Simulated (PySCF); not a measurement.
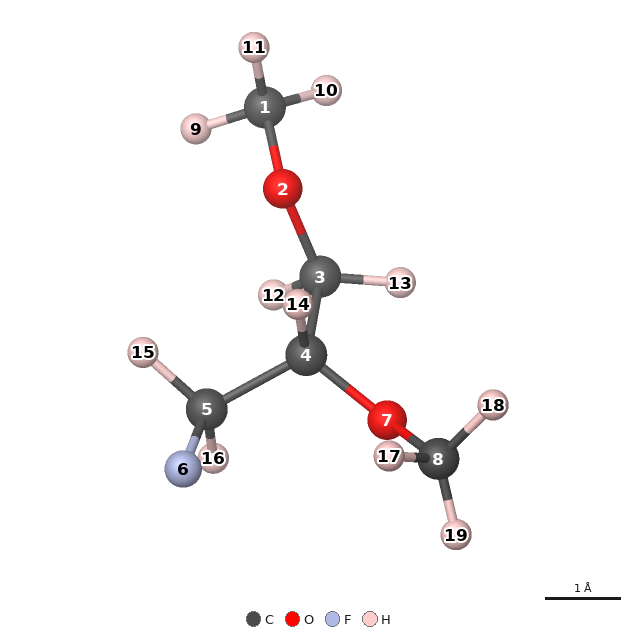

Geometry: a frame of a GFN2-xTB molecular-dynamics simulation, not a minimum.

What are the angles C1–O2–C3, O2–C1–H9, O2–C1–H10, O2–C1–H11, C3–C4–C5, C4–C3–H12, C5–C4–H14, F6–C5–H15, F6–C5–H16, O7–C4–H14, O7–C8–H17, O7–C8–H19?

```
    angle  degrees
 C1–O2–C3    115.7
 O2–C1–H9     99.7
O2–C1–H10    114.9
O2–C1–H11     99.6
 C3–C4–C5    110.3
C4–C3–H12    111.3
C5–C4–H14    105.9
F6–C5–H15     94.1
F6–C5–H16    107.5
O7–C4–H14    118.2
O7–C8–H17    111.4
O7–C8–H19    107.0
```

The PBE0/pcSseg-1 NMR shielding run behind this (19 atoms in its input) took 84 s on one thread (processor not recorded).
